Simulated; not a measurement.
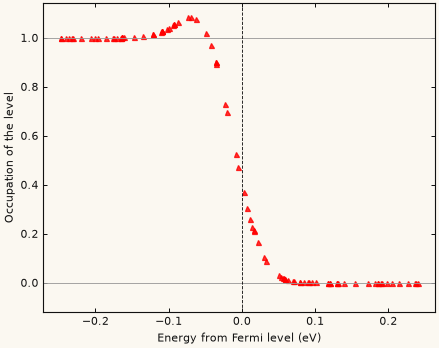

Occupations of the one-electron levels of the k mesh against their energy, from a run on Pt, space group Fd-3m, 2 atoms in the cell, with the program.

Name the smearing function and its width.

cold (Marzari-Vanderbilt) smearing with a width of 0.05 eV. The occupations overshoot 1 below the Fermi level (up to 1.08) but never turn negative, and they are not symmetric about it.

Time and hardware: the run behind this (2 atoms in its input) took 20 s of wall time on one thread of Arm Neoverse V2. The host was shared, and the program was a development build.
